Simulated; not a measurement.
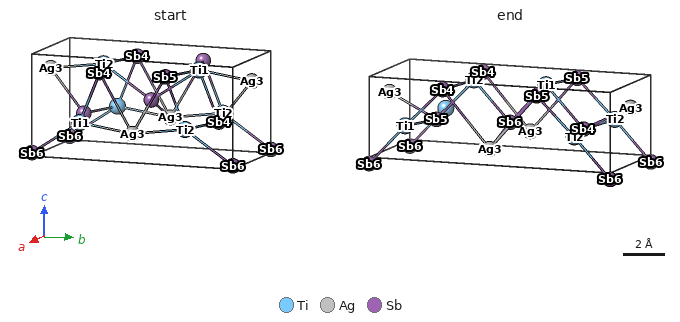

The structure of a crystal of Ti2AgSb3 (built on the Cu2GeS3-44 type type) before (left) and after (right) a relaxation, at one scale.

Style: ball-and-stick. Shown: the conventional cell (2 times the calculation's cell), slightly off an axis. Lengths and directions refer to the drawn axes.

Computed with an electronic-structure code, DFT, r2SCAN+rVV10, plane waves, PAW. Set-up: plane-wave cutoff 500 eV; k-point mesh 6 × 6 × 6; occupations fermi dirac; smearing width 0.03 eV; no spin polarisation; cell and atoms relaxed; force threshold 0.01 eV/Å; at most 120 steps.

Question: What changed between the two?

Answer: The run was cut off at its time limit before the relaxation converged, so the last structure is only a point on the way. Over 17 accepted moves (18 points after the start) the energy falls by 0.922 eV per cell of the calculation. Largest force component: 0.1 eV/Å at the start, 0.16 eV/Å at the end. Pressure: 1.81 GPa at the start and 0.01 GPa at the end. The line search rejected the trial step at point 4 of the run. The largest moves relative to the cell, 1.15 Å, are those of Ti1 and Ti2. Ti1 goes along [0 −2 1]. By element the largest moves are Ti 1.15 Å, Sb 0.45 Å, Ag 0.32 Å. The drawn cell changes as follows: a 5.115 → 5.481 Å (+7.2 %), b 10.582 → 12.690 Å (+19.9 %), c 5.079 → 4.013 Å (−21.0 %); the volume changes by +1.5 %. Some distances before and after: Ti1–Ag3 2.801 → 4.533 Å, Ti1–Sb6 4.253 → 2.768 Å, Ag3–Sb4 3.411 → 3.733 Å, Ti1–Sb6 (another image) 3.008 → 2.754 Å. New bonds form, among them: Ti1–Sb6 (4.25 → 2.77 Å), Ti2–Sb6 (4.25 → 2.77 Å). Bonds break, among them: Ti1–Ag3 (2.80 → 4.53 Å), Ti2–Ag3 (2.80 → 4.53 Å). Bond angles that change, for instance: Sb4–Ag3–Sb5 78.0° → 127.6°, Ti2–Sb5–Ag3 61.4° → 107.2°, Sb4–Ti1–Sb4 135.5° → 90.9°. The space group stays Imm2 (No. 44).

Time and hardware: the r2SCAN+rVV10 relaxation behind this (6 atoms in its input) was stopped at its time limit after 12 min of wall time on 2 threads of Intel Xeon 6975P-C (Granite Rapids), with a peak memory of 1.3 GiB. Command: `dft run input.yaml --threads 2 --pin off --max-ram 2211MiB --backend cpu --events-out ev --progress --plain --runs-dir out`. The host was shared with other jobs. The program was a development build.
